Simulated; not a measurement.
**5-layer 1T-PtSe2 (AA) in a perpendicular field**

Wanted: the out-of-plane response of the 5-layer 1T-PtSe2 (AA). A positive field points along +c.

Method: plane-wave DFT, PBE-D3(BJ), built-in PAW.

## 1. Starting point

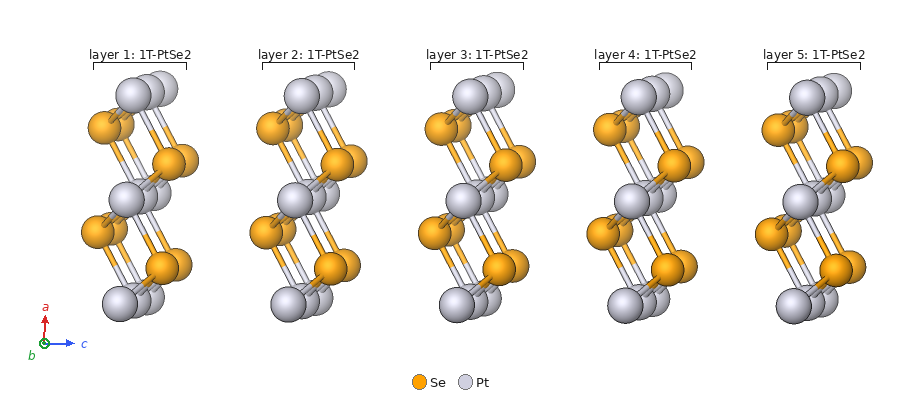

The cell as given, from the side, with the c axis across the page (selenium orange, platinum light grey). 2×2×1 cells are drawn. Some periodic images of atoms are drawn too.

The cell holds 15 atoms: 10 Se and 5 Pt. Cell: a = 3.750 Å, b = 3.750 Å, c = 78.439 Å, α = 90.0°, β = 90.0°, γ = 120.0°. Regions: layer 1: 1T-PtSe2, 3 atoms (2 Se and 1 Pt); layer 2: 1T-PtSe2, 3 atoms (2 Se and 1 Pt); layer 3: 1T-PtSe2, 3 atoms (2 Se and 1 Pt); layer 4: 1T-PtSe2, 3 atoms (2 Se and 1 Pt); layer 5: 1T-PtSe2, 3 atoms (2 Se and 1 Pt). Vacuum lies along c.

## 2. Relaxation

The starting cell is a guess, so the in-plane lattice and the atoms are relaxed first, with the slab cut off from its images along the normal.

input.yaml

```yaml
crystal:
  lattice:
    - [3.75, 0.0, 0.0]
    - [-1.875, 3.2475952642, 0.0]
    - [0.0, 0.0, 78.4385889786]
  atoms:
    - { symbol: Se, position: [0.6666666667, 0.3333333333, 0.3486804181] }
    - { symbol: Pt, position: [0.0, 0.0, 0.363135789] }
    - { symbol: Se, position: [0.3333333333, 0.6666666667, 0.3775911599] }
    - { symbol: Se, position: [0.6666666667, 0.3333333333, 0.4171125236] }
    - { symbol: Pt, position: [0.0, 0.0, 0.4315678945] }
    - { symbol: Se, position: [0.3333333333, 0.6666666667, 0.4460232655] }
    - { symbol: Se, position: [0.6666666667, 0.3333333333, 0.4855446291] }
    - { symbol: Pt, position: [0.0, 0.0, 0.5] }
    - { symbol: Se, position: [0.3333333333, 0.6666666667, 0.5144553709] }
    - { symbol: Se, position: [0.6666666667, 0.3333333333, 0.5539767345] }
    - { symbol: Pt, position: [0.0, 0.0, 0.5684321055] }
    - { symbol: Se, position: [0.3333333333, 0.6666666667, 0.5828874764] }
    - { symbol: Se, position: [0.6666666667, 0.3333333333, 0.6224088401] }
    - { symbol: Pt, position: [0.0, 0.0, 0.636864211] }
    - { symbol: Se, position: [0.3333333333, 0.6666666667, 0.6513195819] }
  periodic: [true, true, false]
kpoints:
  mp_grid: { grid: [12, 12, 1] }
hamiltonian:
  xc: pbe
  dispersion: d3bj
scf:
  occupations: { method: fermi_dirac, width: 0.05 }
  convergence: { dr2_threshold: 1.0e-09 }
relax:
  f_tol: 0.004
  max_steps: 90
  cell: {}
output:
  write_potential: true
  write_density: true
  volumetric_format: npy
```

Launch:

```
$ dft run input.yaml --threads 4 --pin off --max-ram 16384MiB --backend cpu --events-out ev --progress --plain --runs-dir out
```

Numbers of over 12 decimals in the logs are rounded to 6 here.

The log of the run:

```text
Warning: relax.cell: scf.convergence.dr2_threshold = 1e-9 eV is looser than the 1.3177633604e-10 eV advised for a relaxation that steers and ends on the stress (1e-10 eV for each atom of the cell: 15, times the square of relax.cell.stress_2d_tol = 0.05 N/m over 33.7 Å (the atoms' height at the walk's start and 5 Å past either face), 1.482e-2 GPa, over a crystal's default 0.05). What an SCF threshold leaves in a stress goes as its square root, and in the free energy as the threshold itself, and one threshold admits the most on a small cell: [figures from the program's tests cut] Set scf.convergence.dr2_threshold to 1.3177633604e-10 eV or tighter. [rest of the remark cut]
Engine: dft, aarch64-unknown-linux-gnu
Pseudopotentials: kind: paw
Pseudopotential: Se, paw, valence charge 16, recommended cutoff 420 eV (normal), Se.paw
Pseudopotential: Pt, paw, valence charge 18, recommended cutoff 420 eV (normal), Pt.paw
Functional definition: PBE
  parameter kappa = 0.804
  parameter beta = 0.066725
  exchange = pbe_x(kappa = kappa, mu = beta*pi^2/3)
  correlation = pbe_c(beta = beta)
Crystal: 15 atoms, lattice volume = 955.263 Å³
Basis set: ecut = 420 eV, 18767 PW (Γ), exchange–correlation on 54×54×1080 points (8 copies of the dense FFT grid, shifted against one another)
Bands: 150, of which v1, the nominal top of the filled ones, is band 125 counted from 1 (124 counted from 0)
Symmetry: 12 space group operations
Space group: P-3m1 (ITA 164), of the structure as read, at distance tolerance 9.8e-5 Å
k-points: 19 of 144
Non-local potential: Se, projectors of the file, l = 0: 2, l = 1: 2, l = 2: 3, l = 3: 1
Non-local potential: Pt, projectors of the file, l = 0: 3, l = 1: 2, l = 2: 2, l = 3: 1
PAW form: soft (Blöchl's): semilocal exchange-correlation on the pseudo side does not see the compensation charge
PAW one-centre angular grid: Se, 590 points (default); XC on 64 Gauss nodes
PAW one-centre angular grid: Pt, 590 points (default); XC on 64 Gauss nodes
Initial density: superposition of atomic densities (neutral atoms: chi_scale 0, normalization atom), corrected by the library's trained network
Initial wavefunctions: pseudopotential atomic-orbital guess
Functional: x = pbe(κ = 0.804, μ = 0.219515), c = pbe(β = 0.066725)
SCF iter   1: F=—  HF=-117316.132271 eV  |F-HF|=—  |Δ(HF+E_count)|=         —  Δρ=1.94e-3  dr2=7.16e-2  ethr=1.77e-3  ⟨swp⟩=11.4  Hψ=14930  notcnv=0  defer=107
preconditioner: auto → LDOS  [insulator: Δε(μ)=0.381 eV  Ē_g=10.177 eV  σ=0.050 eV  W_gap=0.95  n_scr=204 (ndim 8)  ℏωp=12.6 eV  f_vac=0.660  D(μ)=0.14/eV (n_scr^D=4)  ε∞_Penn≈2.5  β→1.0]
SCF iter   2: F=—  HF=-117316.118439 eV  |F-HF|=—  |Δ(HF+E_count)|=   1.38e-2  Δρ=1.93e-3  dr2=2.23e-1  ethr=2.86e-5  ⟨swp⟩=4.1  Hψ=8155  notcnv=0  defer=261
SCF iter   3: F=—  HF=-117316.094190 eV  |F-HF|=—  |Δ(HF+E_count)|=   2.42e-2  Δρ=1.21e-3  dr2=1.24e-1  ethr=2.86e-5  ⟨swp⟩=3.4  Hψ=5018  notcnv=0  defer=261
SCF iter   4: F=—  HF=-117316.081791 eV  |F-HF|=—  |Δ(HF+E_count)|=   1.24e-2  Δρ=2.78e-4  dr2=3.92e-3  ethr=2.86e-5  ⟨swp⟩=2.7  Hψ=3697  notcnv=0  defer=261
SCF iter   5: F=—  HF=-117316.081160 eV  |F-HF|=—  |Δ(HF+E_count)|=   6.31e-4  Δρ=1.39e-4  dr2=6.96e-4  ethr=1.57e-6  ⟨swp⟩=3.0  Hψ=4430  notcnv=0  defer=261
SCF iter   6: F=—  HF=-117316.081072 eV  |F-HF|=—  |Δ(HF+E_count)|=   8.77e-5  Δρ=3.18e-5  dr2=2.37e-5  ethr=2.78e-7  ⟨swp⟩=3.0  Hψ=4252  notcnv=0  defer=261
SCF iter   7: F=—  HF=-117316.081024 eV  |F-HF|=—  |Δ(HF+E_count)|=   4.84e-5  Δρ=8.15e-6  dr2=1.66e-6  ethr=9.48e-9  ⟨swp⟩=3.3  Hψ=5329  notcnv=0  defer=261
SCF iter   8: F=—  HF=-117316.081577 eV  |F-HF|=—  |Δ(HF+E_count)|=   5.53e-4  Δρ=2.99e-6  dr2=3.21e-7  ethr=6.62e-10  ⟨swp⟩=3.7  Hψ=6249  notcnv=0  defer=261
SCF iter   9: F=—  HF=-117316.081577 eV  |F-HF|=—  |Δ(HF+E_count)|=   7.50e-8  Δρ=1.70e-6  dr2=5.87e-8  ethr=1.29e-10  ⟨swp⟩=3.0  Hψ=4196  notcnv=0  defer=261
SCF iter  10: F=—  HF=-117316.081577 eV  |F-HF|=—  |Δ(HF+E_count)|=   1.35e-8  Δρ=5.70e-7  dr2=2.03e-9  ethr=2.35e-11  ⟨swp⟩=3.1  Hψ=4407  notcnv=0  defer=261
SCF iter  11: F=—  HF=-117316.081577 eV  |F-HF|=—  |Δ(HF+E_count)|=   8.88e-9  Δρ=2.97e-7  dr2=1.03e-9  ethr=1.00e-12  ⟨swp⟩=11.7  Hψ=20206  notcnv=0
SCF iter  12: F=-117316.081577 eV  HF=-117316.081577 eV  |F-HF|=1.11e-8  |Δ(HF+E_count)|=   1.40e-9  Δρ=9.58e-8  dr2=1.17e-10  ethr=1.00e-12  ⟨swp⟩=9.6  Hψ=16410  notcnv=0
SCF 1 converged in 12 iterations: F = -117316.081577 eV  dr2 = 1.17e-10
  greatest PAW one-centre occupation: 1.000 electrons in one spin orbital (limit 2), on the Pt atom at site 10 (counted from 0), in its partial waves of l = 0
relax step   1: F+E_penalty+E_count = -117316.08157724 eV  Δ(F+E_penalty+E_count) = +0.000e0 eV  max|allowed force component| = 2.168e0 eV/Å  Δτ_max = 0.0000 Å  P = +27.056 N/m  Ω = 955.263 Å³  fix = [c, alpha, beta]  reactions: c +0.000 N/m  (12 SCF iters, accepted)
Crystal: 15 atoms, lattice volume = 962.412 Å³
Basis set: ecut = 420 eV, 18899 PW (Γ), exchange–correlation on 54×54×1080 points (8 copies of the dense FFT grid, shifted against one another)
Initial density: handed on by an earlier stage of this run
Initial wavefunctions: those handed on with the density
iter 1 solved again at ethr=1.34e-4 eV; its pass at ethr=3.10e-3 eV (dr2=3.36e-1 eV) is discarded
SCF iter   1: F=—  HF=-117317.876662 eV  |F-HF|=—  |Δ(HF+E_count)|=         —  Δρ=7.34e-3  dr2=3.37e-1  ethr=1.34e-4  ⟨swp⟩=5.4  Hψ=14895  notcnv=0
preconditioner: auto → LDOS  [metal: Δε(μ)=0.144 eV  Ē_g=9.562 eV  σ=0.050 eV  W_gap=0.47  n_scr=204 (ndim 8)  ℏωp=12.6 eV  f_vac=0.654  D(μ)=1.73/eV (n_scr^D=14)  β→1.0]
SCF iter   2: F=—  HF=-117317.954397 eV  |F-HF|=—  |Δ(HF+E_count)|=   7.77e-2  Δρ=5.25e-3  dr2=6.81e-1  ethr=1.34e-4  ⟨swp⟩=5.2  Hψ=7450  notcnv=0  defer=20
SCF iter   3: F=—  HF=-117317.872780 eV  |F-HF|=—  |Δ(HF+E_count)|=   8.16e-2  Δρ=3.44e-3  dr2=3.85e-1  ethr=1.34e-4  ⟨swp⟩=4.8  Hψ=6898  notcnv=0  defer=236
SCF iter   4: F=—  HF=-117317.832932 eV  |F-HF|=—  |Δ(HF+E_count)|=   3.98e-2  Δρ=1.23e-3  dr2=4.53e-2  ethr=1.34e-4  ⟨swp⟩=2.6  Hψ=3519  notcnv=0  defer=236
SCF iter   5: F=—  HF=-117317.825054 eV  |F-HF|=—  |Δ(HF+E_count)|=   7.88e-3  Δρ=3.02e-4  dr2=2.69e-3  ethr=1.81e-5  ⟨swp⟩=3.0  Hψ=4381  notcnv=0  defer=236
SCF iter   6: F=—  HF=-117317.824683 eV  |F-HF|=—  |Δ(HF+E_count)|=   3.71e-4  Δρ=1.41e-4  dr2=2.81e-4  ethr=1.08e-6  ⟨swp⟩=3.2  Hψ=4146  notcnv=0  defer=236
SCF iter   7: F=—  HF=-117317.824659 eV  |F-HF|=—  |Δ(HF+E_count)|=   2.40e-5  Δρ=5.28e-5  dr2=4.87e-5  ethr=1.13e-7  ⟨swp⟩=3.2  Hψ=4522  notcnv=0  defer=236
[...]
iter 1 solved again at ethr=6.49e-7 eV; its pass at ethr=3.10e-3 eV (dr2=1.62e-3 eV) is discarded
SCF iter   1: F=—  HF=-117318.099318 eV  |F-HF|=—  |Δ(HF+E_count)|=         —  Δρ=1.34e-4  dr2=3.88e-6  ethr=6.49e-7  ⟨swp⟩=6.8  Hψ=26685  notcnv=0
preconditioner: auto → LDOS  [metal: Δε(μ)=0.052 eV  Ē_g=9.729 eV  σ=0.050 eV  W_gap=0.24  n_scr=204 (ndim 8)  ℏωp=12.6 eV  f_vac=0.680  D(μ)=3.33/eV (n_scr^D=18)  β→1.0]
SCF iter   2: F=—  HF=-117318.111386 eV  |F-HF|=—  |Δ(HF+E_count)|=   1.21e-2  Δρ=4.50e-6  dr2=7.51e-7  ethr=1.55e-9  ⟨swp⟩=5.3  Hψ=10571  notcnv=0  defer=43
SCF iter   3: F=—  HF=-117318.111375 eV  |F-HF|=—  |Δ(HF+E_count)|=   1.16e-5  Δρ=3.30e-6  dr2=5.50e-7  ethr=3.00e-10  ⟨swp⟩=3.1  Hψ=5909  notcnv=0  defer=47
SCF iter   4: F=—  HF=-117318.111380 eV  |F-HF|=—  |Δ(HF+E_count)|=   5.62e-6  Δρ=1.49e-6  dr2=4.90e-8  ethr=2.20e-10  ⟨swp⟩=2.9  Hψ=3675  notcnv=0  defer=47
SCF iter   5: F=—  HF=-117318.111383 eV  |F-HF|=—  |Δ(HF+E_count)|=   2.47e-6  Δρ=4.72e-7  dr2=3.00e-9  ethr=1.96e-11  ⟨swp⟩=3.0  Hψ=4703  notcnv=0  defer=47
iter 6 met the thresholds in force, and the SCF goes on: an eigenvalue changes by 21.53 meV, over its tolerance of 1.14 meV (output.eigenvalues, Limitations)
SCF iter   6: F=-117318.111385 eV  HF=-117318.111384 eV  |F-HF|=6.74e-7  |Δ(HF+E_count)|=   1.39e-6  Δρ=1.40e-7  dr2=2.30e-10  ethr=1.00e-12  ⟨swp⟩=25.8  Hψ=25468  notcnv=0
iter 7 met the thresholds in force, and the SCF goes on: an eigenvalue changes by 7.88 meV, over its tolerance of 1.05 meV (output.eigenvalues, Limitations)
SCF iter   7: F=-117318.111385 eV  HF=-117318.111385 eV  |F-HF|=1.36e-7  |Δ(HF+E_count)|=   5.45e-7  Δρ=5.59e-8  dr2=5.80e-11  ethr=1.00e-12  ⟨swp⟩=11.4  Hψ=17117  notcnv=0
Mixer restart at iter 7: flushing history
SCF iter   8: F=-117318.111385 eV  HF=-117318.111385 eV  |F-HF|=1.17e-8  |Δ(HF+E_count)|=   1.38e-7  Δρ=2.20e-7  dr2=4.83e-9  ethr=1.00e-12  ⟨swp⟩=2.0  Hψ=3251  notcnv=0  κ⁻¹=1.0e0(r=1)
SCF iter   9: F=-117318.111385 eV  HF=-117318.111385 eV  |F-HF|=8.82e-9  |Δ(HF+E_count)|=   2.10e-9  Δρ=8.02e-8  dr2=1.35e-9  ethr=1.00e-12  ⟨swp⟩=2.0  Hψ=3069  notcnv=0  κ⁻¹=4.2e-2(r=2)
SCF iter  10: F=-117318.111385 eV  HF=-117318.111385 eV  |F-HF|=3.25e-9  |Δ(HF+E_count)|=   1.99e-9  Δρ=6.98e-8  dr2=9.25e-10  ethr=1.00e-12  ⟨swp⟩=12.7  Hψ=15755  notcnv=0
SCF 12 converged in 10 iterations: F = -117318.111385 eV  dr2 = 9.25e-10
relax step  12: F+E_penalty+E_count = -117318.11138498 eV  Δ(F+E_penalty+E_count) = -2.625e-4 eV  max|allowed force component| = 3.303e-4 eV/Å  Δτ_max = 0.0000 Å  P = -0.011 N/m  Ω = 959.062 Å³  fix = [c, alpha, beta]  reactions: c -0.000 N/m  stress off target by 1.06e-2 N/m on what of the cell is left free  SCF on the basis re-selected at this cell (its energy is not comparable with the rows above)  (10 SCF iters)
basis re-selected at this cell: Δ(F+E_penalty+E_count) = -2.625e-4 eV, ΔP = -0.010 N/m vs the last step (what re-selecting the basis moved, of the pressure what is left beyond the Pulay correction that the steps carried, after the strain that the cell walked since its last selection, with what the two solves' SCF thresholds leave and, on support functions, any second-order correction that the steps lacked; it is no m [...]
WARN: The output density's exchange-correlation potential varies sharply where the density is thin. Do not read a vacuum level from v_tot or v_xc, or from such a field of the output density. On a cell that repeats whose density bears no net charge and no dipole along the vacuum's axis use v_es (v_loc + v_h of the components); under efield.dipole_correction with no amplitude use v_es + v_field, which holds any externa [...]
SCF converged after 10 iterations
an eigenvalue changed by more than its tolerance at an iteration that met the thresholds in force, so the SCF went on 2 times, its first undamped step at iteration 7: the last check found none over its tolerance
Free energy (F): -117318.111385 eV
Harris-Foulkes:  -117318.111385 eV  (|F-HF|=3.25e-9)
Internal energy: -117318.083056 eV  (E = F + TS)
E sigma→0 (E₀):  -117318.097221 eV
Entropy (-TS):   -0.028329 eV (-1.889 meV/atom)
Fermi energy:    -4.744817 eV
--- Per-component energies (eV) ---
  E_band       = -9282.404759
  E_kinetic    = 4371.581636
  E_local      = -5384843.178626  (includes V_loc(G=0)·N_el)
  E_nonlocal   = -4950.916338
  E_hartree    = 2688953.520152
  E_xc         = -2352.568167
  E_vxc        = -2498.501213  (∫ρ·V_xc dr)
  E_paw        = -66390.478078  (= ΣΔE_a)
  E_vpaw       = 731.605681  (= ΣTr[D̂ρ^β])
  E_aug_tail   = -0.005020  (compensation charges beyond the density's cutoff)
  E_ewald      = 2647900.666651
  E_disp       = -6.705268  (pairwise vdW)
  E_smearing   = -0.028329  (= −TS)
  E_closure    = -0.000000  (closes the sum)
  Σ components = -117318.111385   (vs F -117318.111385, Δ=0.00e0)
--- Forces (eV/Å), atoms counted from 1 ---
  atom   1  Se     0.00000000    -0.00000000    -0.00033033
  atom   2  Pt    -0.00000000     0.00000000     0.00017853
  atom   3  Se    -0.00000000     0.00000000     0.00018492
  atom   4  Se     0.00000000    -0.00000000    -0.00002018
  atom   5  Pt     0.00000000     0.00000000    -0.00013269
  atom   6  Se    -0.00000000     0.00000000     0.00023923
  atom   7  Se     0.00000000    -0.00000000    -0.00002602
  atom   8  Pt     0.00000000     0.00000000     0.00000000
  atom   9  Se    -0.00000000     0.00000000     0.00002602
  atom  10  Se     0.00000000    -0.00000000    -0.00023923
  atom  11  Pt    -0.00000000    -0.00000000     0.00013269
  atom  12  Se    -0.00000000     0.00000000     0.00002018
  atom  13  Se     0.00000000    -0.00000000    -0.00018492
  atom  14  Pt     0.00000000    -0.00000000    -0.00017853
  atom  15  Se    -0.00000000     0.00000000     0.00033033
  max |Σ_I F_I| component: 2.24e-18 eV/Å
--- 2D stress c σ (N/m, compression-positive) ---
       -0.010558      -0.000000      -0.000000
        0.000000      -0.010558      -0.000000
       -0.000000      -0.000000      -0.000000
  P = ½ c Tr σ = -0.0106 N/m
--- Band table (eV; the first three rows and the last of 19) ---
  k-point 0: bands = [... 121 lower, -5.7736, -5.5984, -4.9038, -4.2940, -3.5732, -3.5732, -3.2862, -3.2862, ... 21 higher]
  k-point 1: bands = [... 121 lower, -5.4269, -5.0770, -4.8223, -4.5701, -3.7181, -3.7180, -3.4816, -3.4020, ... 21 higher]
  k-point 2: bands = [... 121 lower, -5.7288, -5.3453, -5.0560, -4.7467, -4.0376, -3.9619, -3.9041, -3.8669, ... 21 higher]
  k-point 18: bands = [... 121 lower, -6.6788, -6.6788, -6.4928, -6.4928, -4.6944, -4.6944, -4.2854, -4.2854, ... 21 higher]
  the weakly bound empty levels are not read free of the cell's end (no_gap_told)
--- Relaxed structure (11 steps of the walk, 10 accepted, 1 SCFs on fresh bases) ---
  F+E_penalty+E_count = -117318.11138498 eV   max|allowed force component| = 3.303e-4 eV/Å   (the final SCF, on the basis selected at the relaxed cell)
  cell:  # Å, volume = 959.0620 Å³
    - [3.757449, 0.0, 0]
    - [-1.878725, 3.254047, 0]
    - [0, 0, 78.4385889786]
  atoms:
    - { symbol: Se, position: [0.666667, 0.333333, 0.359431] }
    - { symbol: Pt, position: [3.48130677874819e-17, 0, 0.376118] }
    - { symbol: Se, position: [0.333333, 0.666667, 0.392390] }
    - { symbol: Se, position: [0.666667, 0.333333, 0.421777] }
    - { symbol: Pt, position: [1.7753983875016127e-17, 0, 0.438189] }
    - { symbol: Se, position: [0.333333, 0.666667, 0.454613] }
    - { symbol: Se, position: [0.666667, 0.333333, 0.483572] }
    - { symbol: Pt, position: [0, 0, 0.5] }
    - { symbol: Se, position: [0.333333, 0.666667, 0.516428] }
    - { symbol: Se, position: [0.666667, 0.333333, 0.545387] }
    - { symbol: Pt, position: [-1.7753983875016118e-17, 0, 0.561811] }
    - { symbol: Se, position: [0.333333, 0.666667, 0.578223] }
    - { symbol: Se, position: [0.666667, 0.333333, 0.607610] }
    - { symbol: Pt, position: [-3.481306778748189e-17, 0, 0.623882] }
    - { symbol: Se, position: [0.333333, 0.666667, 0.640569] }
```

Wall time 24 min (4 threads of Arm Neoverse N1, shared host); peak memory 4.1 GiB; 1.6 h of CPU time.

The steps of the relaxation:

| step | energy less that of the first step (eV) | largest force component (eV/Å) | volume (Å³) |
| --- | --- | --- | --- |
| 1 | 0.0000 | 2.1685 | 955.26 |
| 2 | -1.7435 | 0.2433 | 962.41 |
| 3 | -1.8671 | 0.1274 | 941.11 |
| 4 | -1.9216 | 0.0661 | 941.98 |
| 5 | -1.9741 | 0.0477 | 947.71 |
| 6 | -2.0104 | 0.0354 | 952.39 |
| 7 | -2.0279 | 0.0359 | 957.10 |
| 8 | -2.0199 | 0.0893 | 961.34 |
| 9 | -2.0293 | 0.0090 | 958.46 |
| 10 | -2.0295 | 0.0021 | 959.10 |
| 11 | -2.0295 | 0.0003 | 959.06 |
| 12* | -2.0298 | 0.0003 | 959.06 |

Relaxation steps marked * repeat the geometry before them on a plane-wave basis chosen anew for their cell, so energy and pressure can jump there. Relaxation step 8 was tried and not accepted.

Forces are held to the 12 operations that the run works with; a distortion that breaks them can't arise in this run.

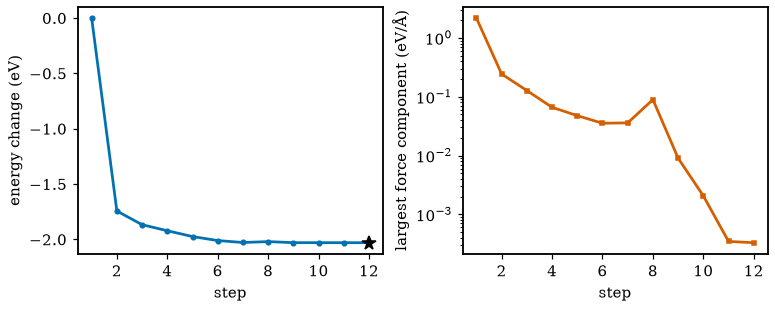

Energy and largest force along the relaxation. Stars mark steps on a basis chosen anew.

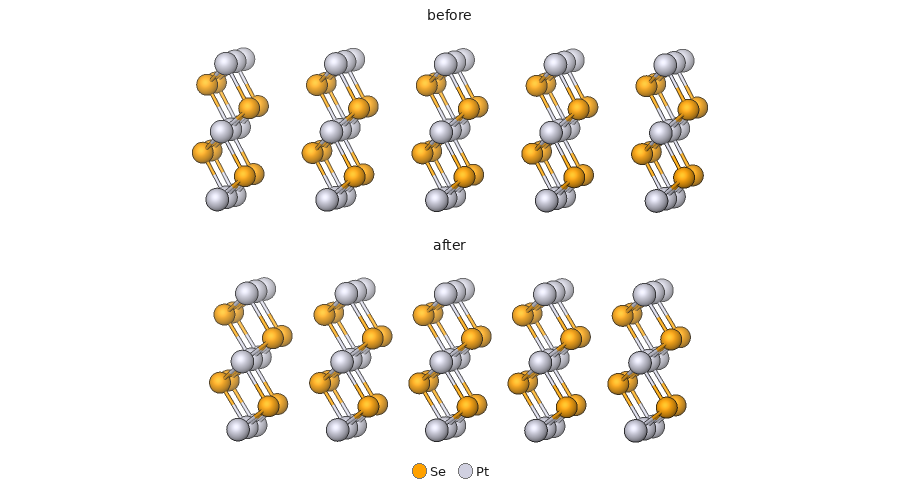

Before and after, at one scale.

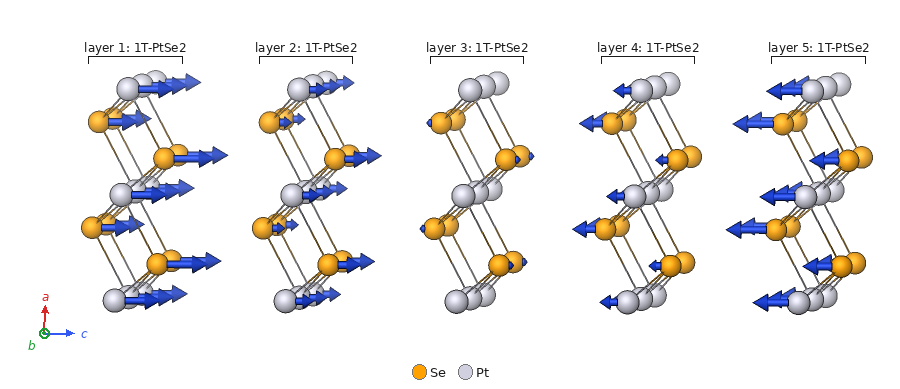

Displacements in the relaxation, exaggerated, measured against the changing cell; the longest in the cell stands for 1.16 Å. 2×2×1 cells are drawn. Some periodic images of atoms are drawn too.

| cell as run | before | after | change |
| --- | --- | --- | --- |
| a (Å) | 3.750 | 3.757 | +0.2 % |
| b (Å) | 3.750 | 3.757 | +0.2 % |

The atoms that moved most (Å, along periodic axes as changes of fractional coordinates times the final cell, across vacuum about the mean position):

| atom | dx | dy | dz | length |
| --- | --- | --- | --- | --- |
| Se13 | 0.000 | 0.000 | -1.161 | 1.161 |
| Se3 | 0.000 | 0.000 | 1.161 | 1.161 |
| Pt14 | 0.000 | 0.000 | -1.018 | 1.018 |
| Pt2 | 0.000 | 0.000 | 1.018 | 1.018 |
| Se1 | 0.000 | 0.000 | 0.843 | 0.843 |
| Se15 | 0.000 | 0.000 | -0.843 | 0.843 |
| Se10 | 0.000 | 0.000 | -0.674 | 0.674 |
| Se6 | 0.000 | 0.000 | 0.674 | 0.674 |

The relaxed structure:

```cif
data_structure
_symmetry_space_group_name_H-M 'P 1'
_symmetry_Int_Tables_number 1
_cell_length_a 3.7574
_cell_length_b 3.7574
_cell_length_c 78.4386
_cell_angle_alpha 90.000
_cell_angle_beta 90.000
_cell_angle_gamma 120.000
_cell_volume 959.06
loop_
_atom_site_label
_atom_site_type_symbol
_atom_site_fract_x
_atom_site_fract_y
_atom_site_fract_z
_atom_site_occupancy
Se1 Se 0.66667 0.33333 0.35943 1
Pt2 Pt 0.00000 0.00000 0.37612 1
Se3 Se 0.33333 0.66667 0.39239 1
Se4 Se 0.66667 0.33333 0.42178 1
Pt5 Pt 0.00000 0.00000 0.43819 1
Se6 Se 0.33333 0.66667 0.45461 1
Se7 Se 0.66667 0.33333 0.48357 1
Pt8 Pt 0.00000 0.00000 0.50000 1
Se9 Se 0.33333 0.66667 0.51643 1
Se10 Se 0.66667 0.33333 0.54539 1
Pt11 Pt 0.00000 0.00000 0.56181 1
Se12 Se 0.33333 0.66667 0.57822 1
Se13 Se 0.66667 0.33333 0.60761 1
Pt14 Pt 0.00000 0.00000 0.62388 1
Se15 Se 0.33333 0.66667 0.64057 1
```

Numbers from this step:

```yaml
energy_at_zero_smearing: -117318.0972 eV
```

The lattice constant a goes from 3.750 to 3.757 Å.

[end of part 1 of 2]

[Logs are printed without paths, hosts, clocks, repeated set-up lines and the standing remarks that a program may print on its own settings, such as how far it seeks lower states.]

[Hosts, paths, dates, database ids (printed as entryN), source tags and the programs' standing remarks are cut or masked in the printed files.]

[Maps of the electrostatic potential energy from the program leave out the sawtooth potential of an applied field or a dipole correction, so their vacuum need not be flat; planar profiles and work functions include it.]
